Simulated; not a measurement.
```xyz
9
charge 0, multiplicity 1
In   -0.5143    0.7401   -0.2642
C     1.5151    0.1071   -0.2573
Cl   -2.0065    0.3124   -1.9979
Cl   -1.4893    2.0320    1.4054
H    -1.4036   -1.4875    1.2768
H    -1.6604   -1.6847    0.6003
H     1.8948    0.1056   -1.2778
H     2.1020    0.7788    0.3668
H     1.5620   -0.9037    0.1480
```

What structure does this define?

Formula CH₅Cl₂In. Judged by distances it falls into 2 fragments: CH3Cl2In, H2. Coordination: 1 In trigonal planar; 1 C tetrahedral.

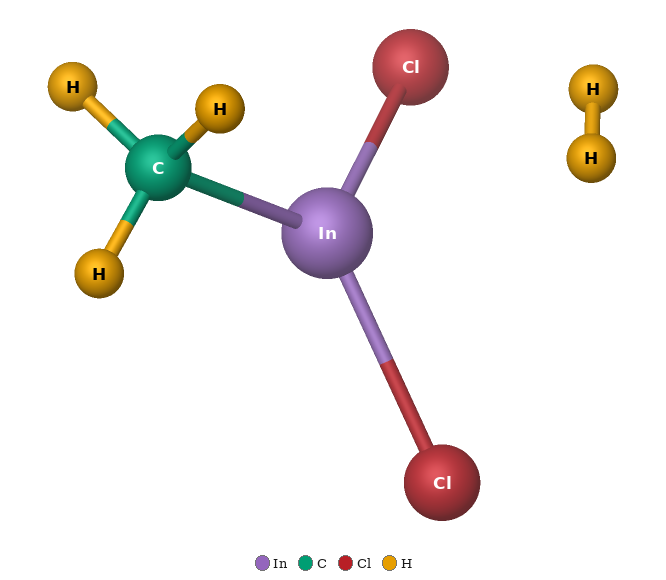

The picture comes from a calculation with the program.

Run time: the PBE0-D4/def2-TZVP vibrational analysis behind this (9 atoms in its input) took 83 s (wall time) on 8 threads of Arm Neoverse V1. The host was shared, so the time is rough. The program was a development build.
